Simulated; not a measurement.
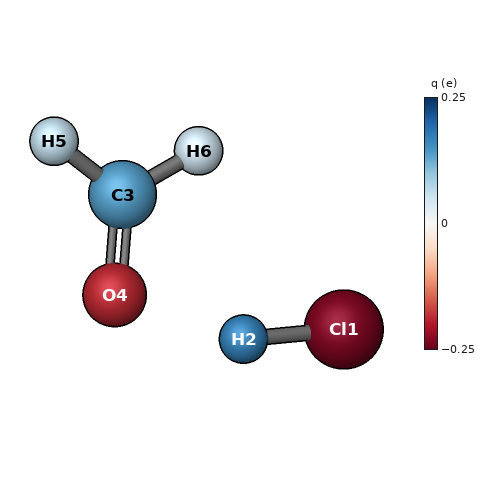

Atoms are coloured by their Mulliken charges. The computed structure is the end point of a PBE-D4/def2-SVP optimisation. No frequency run is at hand to confirm it as a minimum. Properties computed with RKS PBE-D4/def2-SVP.

Question: Which atom carries the highest charge (most positive or least negative)?

Answer: H2 (0.17 e).

Question: And the lowest?

Answer: Cl1 (−0.23 e).

List the Mulliken charges.

| atom | value (e) |
| --- | --- |
| Cl1 | −0.23 |
| H2 | 0.17 |
| C3 | 0.14 |
| O4 | −0.19 |
| H5 | 0.06 |
| H6 | 0.05 |

Mulliken values depend strongly on the basis set and can even reverse the polarity of a bond.

The run behind this (6 atoms in its input) took 13 s on 2 threads (processor not recorded). The program was a development build.
